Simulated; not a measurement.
**Run report: CH7BClNSi, geometry relaxation (part 1 of 2)**

- system: CH7BClNSi, SMILES CB(N)[SiH2]Cl
- method: RKS PBE0-D4/def2-SVP

It belongs to a series of runs on one base structure; here: end point A relaxed. Figures and captions count atoms from 1; the log counts them from 0 in places.

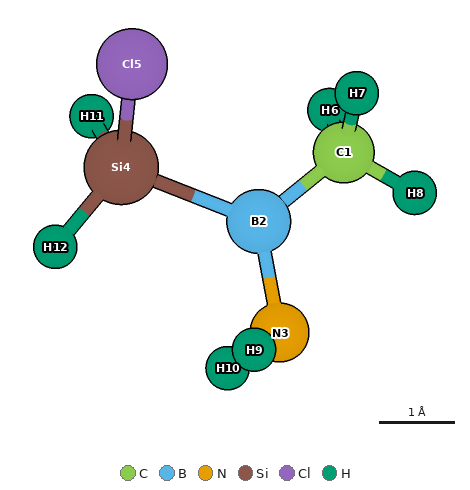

**Figure 1.** The input geometry (ball-and-stick view, seen at a tilt; atoms are numbered from 1 in the order of the input). Bond lengths as drawn: B–C 1.53 Å, B–N 1.52 Å, B–Si 2.01 Å, Cl–Si 2.07 Å, C–H 1.10 to 1.16 Å, H–N 1.04 to 1.08 Å and H–Si 1.42 to 1.51 Å.

### Input
```yaml
crystal:
  periodic: [false, false, false]
  atoms:
    - { symbol: C, position_ang: [-1.591, 0.2938, 0.0798] }
    - { symbol: B, position_ang: [-0.1974, -0.261, -0.2041] }
    - { symbol: "N", position_ang: [-0.0477, -1.4004, -1.2048] }
    - { symbol: Si, position_ang: [1.4189, 0.4895, 0.7261] }
    - { symbol: Cl, position_ang: [1.539, 2.5018, 0.2388] }
    - { symbol: H, position_ang: [-1.8923, 0.2393, 1.1409] }
    - { symbol: H, position_ang: [-1.6255, 1.4175, -0.1961] }
    - { symbol: H, position_ang: [-2.3537, -0.1822, -0.5511] }
    - { symbol: H, position_ang: [0.6652, -1.0623, -1.8767] }
    - { symbol: H, position_ang: [0.44, -2.1877, -0.651] }
    - { symbol: H, position_ang: [1.1434, 0.328, 2.2007] }
    - { symbol: H, position_ang: [2.578, -0.2315, 0.3314] }
basis:
  gaussian: { orbitals: def2-SVP }
hamiltonian:
  xc: pbe0
  dispersion: d4
relax:
  f_tol: 0.015
  max_steps: 40
```

Machine: 2 threads of Intel Xeon @ 2.50GHz (Skylake/Cascade Lake), 189 GiB of memory available, shared host.

Launch command:
```bash
dft run input.yaml --threads 2 --pin off --max-ram 3072MiB --backend cpu --events-out ev --progress --plain --runs-dir out
```

### Log
```
The last accepted step is kept in [file] (removed where the run ends without a failure and the disk answers)
Engine: dft, x86_64-unknown-linux-gnu
Functional definition: PBE0
  parameter a = 0.25
  parameter kappa = 0.804
  parameter beta = 0.06672455060314922
  exchange = (1 - a)*pbe_x(kappa = kappa, mu = beta*pi^2/3) + a*exact_x
  correlation = pbe_c(beta = beta)
1223 factors; integrals over basis functions are off by at most 4.0e-4 eV
mean field evaluation 1: about -23690.9161 eV, gradient 5.8e1 eV
mean field evaluation 2: about -23685.2008 eV, gradient 7.4e1 eV
mean field evaluation 4: about -23698.3765 eV, gradient 3.4e0 eV
mean field evaluation 8: about -23698.4310 eV, gradient 1.4e-1 eV
mean field evaluation 16: about -23698.4310 eV, gradient 7.8e-5 eV
mean field -23698.43104932 eV, -870.9012776890 hartree, gradient 7.8e-5 eV, S^2 0.000000; 0 other end points of the search recorded, 0 dependent functions left out
the calculation of the forces begins
reference -23698.43107815 eV, -870.9012787485 hartree; 28, 28 occupied and 85, 85 virtual orbitals, 1223 factors
relax step   1: F+E_penalty+E_count = -23698.66203795 eV  Δ(F+E_penalty+E_count) = +0.000e0 eV  max|allowed force component| = 1.709e0 eV/Å  Δτ_max = 0.0000 Å  (27 SCF iters, accepted)
these checks for a lower state are left out or cut short: starts, cluster_reference, orbital_swaps, neighbouring_geometries, increment
1223 factors; integrals over basis functions are off by at most 4.6e-4 eV
mean field -23698.72460342 eV, -870.9120656033 hartree, gradient 2.2e-5 eV, S^2 0.000000; 0 other end points of the search recorded, 0 dependent functions left out
[... from here on the field's lines of each further geometry are left out, up to the last ...]
relax step   2: F+E_penalty+E_count = -23698.95180141 eV  Δ(F+E_penalty+E_count) = -2.898e-1 eV  max|allowed force component| = 8.053e-1 eV/Å  Δτ_max = 0.1886 Å  (29 SCF iters, accepted)
relax step   3: F+E_penalty+E_count = -23699.10906315 eV  Δ(F+E_penalty+E_count) = -1.573e-1 eV  max|allowed force component| = 1.308e0 eV/Å  Δτ_max = 0.1948 Å  (29 SCF iters, accepted)
relax step   4: F+E_penalty+E_count = -23699.32198858 eV  Δ(F+E_penalty+E_count) = -2.129e-1 eV  max|allowed force component| = 1.447e0 eV/Å  Δτ_max = 0.1950 Å  (29 SCF iters, accepted)
relax step   5: F+E_penalty+E_count = -23699.51754689 eV  Δ(F+E_penalty+E_count) = -1.956e-1 eV  max|allowed force component| = 1.866e0 eV/Å  Δτ_max = 0.1995 Å  (29 SCF iters, accepted)
relax step   6: F+E_penalty+E_count = -23699.76166593 eV  Δ(F+E_penalty+E_count) = -2.441e-1 eV  max|allowed force component| = 1.589e0 eV/Å  Δτ_max = 0.1953 Å  (29 SCF iters, accepted)
relax step   7: F+E_penalty+E_count = -23699.99201755 eV  Δ(F+E_penalty+E_count) = -2.304e-1 eV  max|allowed force component| = 1.798e0 eV/Å  Δτ_max = 0.1948 Å  (29 SCF iters, accepted)
relax step   8: F+E_penalty+E_count = -23700.20238962 eV  Δ(F+E_penalty+E_count) = -2.104e-1 eV  max|allowed force component| = 7.985e-1 eV/Å  Δτ_max = 0.1996 Å  (27 SCF iters, accepted)
relax step   9: F+E_penalty+E_count = -23700.28162223 eV  Δ(F+E_penalty+E_count) = -7.923e-2 eV  max|allowed force component| = 9.372e-1 eV/Å  Δτ_max = 0.2000 Å  (28 SCF iters, accepted)
relax step  10: F+E_penalty+E_count = -23700.31722117 eV  Δ(F+E_penalty+E_count) = -3.560e-2 eV  max|allowed force component| = 4.099e-1 eV/Å  Δτ_max = 0.1999 Å  (27 SCF iters, accepted)
relax step  11: F+E_penalty+E_count = -23700.34086272 eV  Δ(F+E_penalty+E_count) = -2.364e-2 eV  max|allowed force component| = 3.247e-1 eV/Å  Δτ_max = 0.0999 Å  (29 SCF iters, accepted)
relax step  12: F+E_penalty+E_count = -23700.34517427 eV  Δ(F+E_penalty+E_count) = -4.312e-3 eV  max|allowed force component| = 9.974e-2 eV/Å  Δτ_max = 0.0722 Å  (28 SCF iters, accepted)
relax step  13: F+E_penalty+E_count = -23700.34687637 eV  Δ(F+E_penalty+E_count) = -1.702e-3 eV  max|allowed force component| = 1.473e-1 eV/Å  Δτ_max = 0.0556 Å  (28 SCF iters, accepted)
relax step  14: F+E_penalty+E_count = -23700.34833702 eV  Δ(F+E_penalty+E_count) = -1.461e-3 eV  max|allowed force component| = 3.395e-2 eV/Å  Δτ_max = 0.0376 Å  (28 SCF iters, accepted)
relax step  15: F+E_penalty+E_count = -23700.34861312 eV  Δ(F+E_penalty+E_count) = -2.761e-4 eV  max|allowed force component| = 1.923e-2 eV/Å  Δτ_max = 0.0166 Å  (23 SCF iters, accepted)
the calculation of the forces begins
reference -23700.11929205 eV, -870.9633194648 hartree; 28, 28 occupied and 85, 85 virtual orbitals, 1223 factors
relax step  16: F+E_penalty+E_count = -23700.34880778 eV  Δ(F+E_penalty+E_count) = -1.947e-4 eV  max|allowed force component| = 9.368e-3 eV/Å  Δτ_max = 0.0086 Å  (23 SCF iters, accepted)
1223 factors; integrals over basis functions are off by at most 4.9e-4 eV
mean field evaluation 128: about -23700.0902 eV, gradient 4.5e-1 eV
```

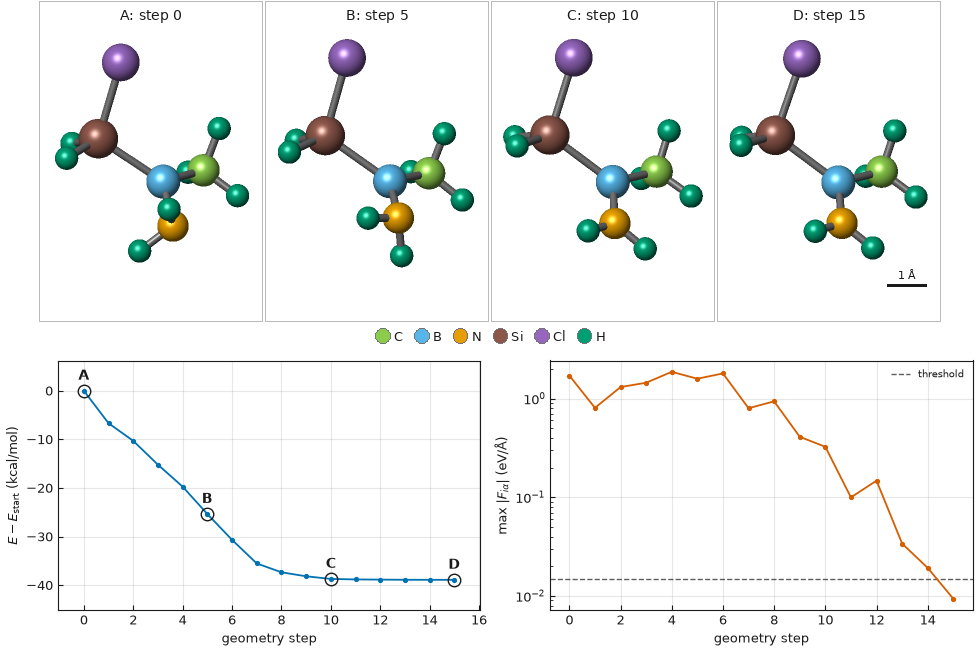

**Figure 2.** Frames of the relaxation (ball-and-stick view, seen at a tilt) above the curves, on which the letters mark them (the first geometry is step 0 here and step 1 in the log).

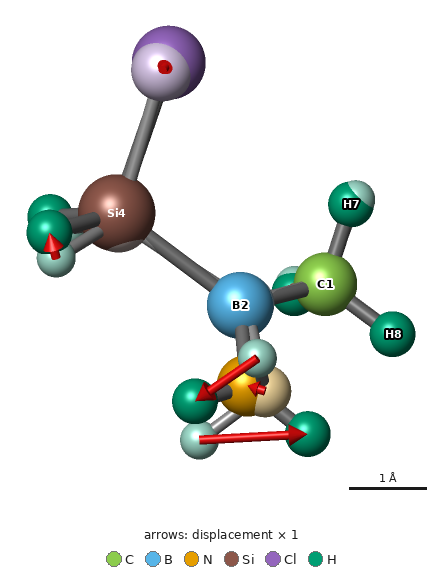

**Figure 3.** Start (faint) and end (solid) with the displacements as red arrows, at true length (ball-and-stick view, seen at a tilt). The two geometries are laid on each other by the best rigid fit. After 15 geometry steps the energy has fallen by 38.9 kcal/mol. Largest force component: 1.7 eV/Å at the start, 0.0094 eV/Å at the end. The largest move after the best rigid fit is that of H10, 1.43 Å. By element the largest moves are H 1.43 Å, N 0.24 Å, Cl 0.22 Å, Si 0.09 Å, B 0.08 Å, C 0.06 Å. Distances before and after: B2–N3 1.524 → 1.393 Å, Si4–H12 1.421 → 1.499 Å, N3–H10 1.079 → 1.015 Å, C1–H7 1.158 → 1.103 Å. Among the angles that change: B2–N3–H9 104.4° → 124.3°, B2–N3–H10 104.7° → 122.4°, B2–Si4–H11 105.4° → 113.8°. (Atoms are counted from 1 in the order of the input.)

```
mean field -23700.11926364 eV, -870.9633184209 hartree, gradient 1.1e-5 eV, S^2 0.000000; 1 other end points of the search recorded, 0 dependent functions left out
the calculation of the forces begins
reference -23700.11929205 eV, -870.9633194648 hartree; 28, 28 occupied and 85, 85 virtual orbitals, 1223 factors
Total energy: -23700.34883619 eV, -870.9717550566 hartree
Atom 0 at    -1.579478     0.239907     0.059844 Å, force    -0.004298     0.008899     0.003323 eV/Å
Atom 1 at    -0.122348    -0.302488    -0.182645 Å, force     0.003223    -0.001572     0.002590 eV/Å
Atom 2 at     0.128729    -1.383118    -1.024474 Å, force     0.000758    -0.009368    -0.005673 eV/Å
Atom 3 at     1.451664     0.596392     0.725493 Å, force     0.004747     0.000182     0.001903 eV/Å
Atom 4 at     1.360096     2.643172     0.290888 Å, force    -0.002605    -0.001768     0.002089 eV/Å
Atom 5 at    -1.859328     0.121292     1.121180 Å, force    -0.000348     0.001183    -0.003591 eV/Å
Atom 6 at    -1.619252     1.324246    -0.138141 Å, force    -0.000334    -0.004874     0.000517 eV/Å
Atom 7 at    -2.350629    -0.255547    -0.552653 Å, force     0.004470     0.003102     0.002421 eV/Å
Atom 8 at     1.050260    -1.754052    -1.218075 Å, force    -0.003266     0.003923    -0.000151 eV/Å
Atom 9 at    -0.610984    -1.868330    -1.521382 Å, force     0.002070    -0.002075     0.000592 eV/Å
Atom 10 at     1.438764     0.474936     2.217679 Å, force    -0.002518     0.001085    -0.003912 eV/Å
Atom 11 at     2.789405     0.108390     0.256186 Å, force    -0.001900     0.001283    -0.000108 eV/Å
Dipole moment:    -0.179443    -0.711346    -0.272089 e Å
```

### Trajectory as extended XYZ (Å, eV, eV/Å), 16 frames, from step=1 to step=16
```
12
Properties=species:S:1:pos:R:3:forces:R:3 step=1 energy=-23698.66204
C    -1.5910    0.2938    0.0798   -1.0615   1.7093  -0.4563
B    -0.1974   -0.2610   -0.2041    0.4261  -1.2719  -1.1353
N    -0.0477   -1.4004   -1.2048    0.7173  -0.1046   1.5169
Si    1.4189    0.4895    0.7261   -1.6256   0.3295   0.7096
Cl    1.5390    2.5018    0.2388    0.2033   0.2531   0.0202
H    -1.8923    0.2393    1.1409    0.0753   0.0789  -0.0177
H    -1.6255    1.4175   -0.1961    0.2170  -1.3122   0.5188
H    -2.3537   -0.1822   -0.5511   -0.1118  -0.1675   0.0894
H     0.6652   -1.0623   -1.8767   -0.0590  -0.5355   0.3459
H     0.4400   -2.1877   -0.6510   -0.6540   1.3661  -1.2496
H     1.1434    0.3280    2.2007    0.3718   0.1586  -0.0662
H     2.5780   -0.2315    0.3314    1.5011  -0.5038  -0.2756
12
Properties=species:S:1:pos:R:3:forces:R:3 step=2 energy=-23698.95180
C    -1.6335    0.2838    0.0485   -0.4000   0.4656   0.0392
B    -0.2289   -0.2965   -0.2476    0.0285  -0.7569  -0.6951
N    -0.0810   -1.3949   -1.2615    0.8053   0.3546   0.6744
Si    1.3803    0.4743    0.7435    0.2151   0.3213   0.4908
Cl    1.5877    2.5078    0.3095   -0.1300   0.1524  -0.0917
H    -1.8846    0.2703    1.1250    0.0387  -0.0008  -0.0176
H    -1.6305    1.3746   -0.2107    0.0708  -0.4243   0.0815
H    -2.4335   -0.2105   -0.5268    0.0652   0.0323   0.0618
H     0.7338   -1.1341   -1.8518   -0.3220  -0.3423   0.3645
H     0.2859   -2.2267   -0.7418   -0.3886   0.5446  -0.5181
H     1.2782    0.4016    2.2533   -0.0961  -0.1074  -0.2777
H     2.7030   -0.1050    0.3943    0.1130  -0.2391  -0.1119
12
Properties=species:S:1:pos:R:3:forces:R:3 step=3 energy=-23699.10906
C    -1.6335    0.2769    0.0608   -0.1692  -0.2923   0.3610
B    -0.2217   -0.3032   -0.2539    0.0608  -0.0252  -0.5692
N    -0.0452   -1.3352   -1.2975    1.3078   0.0165   0.5582
Si    1.3889    0.5050    0.7360    0.1462   0.1072  -0.0212
Cl    1.5443    2.5501    0.2843   -0.0423  -0.0965   0.0356
H    -1.8639    0.2686    1.1417   -0.0238  -0.0050  -0.0235
H    -1.6185    1.3514   -0.1969    0.0724   0.0217  -0.0987
H    -2.4418   -0.2176   -0.4993    0.0002   0.0437   0.0232
H     0.8882   -1.1716   -1.7390   -0.6830  -0.3520   0.4423
H     0.1083   -2.2446   -0.8041   -0.5354   0.5177  -0.5899
H     1.2640    0.3863    2.2302   -0.0318   0.0132  -0.1015
H     2.7078   -0.1212    0.3717   -0.1019   0.0511  -0.0162
```

Time and hardware: the PBE0-D4/def2-SVP relaxation behind this (12 atoms in its input) took 1.9 min of wall time on 2 threads of Intel Xeon at 2.5 GHz (Skylake/Cascade Lake). The machine was shared, and the program was a development build.
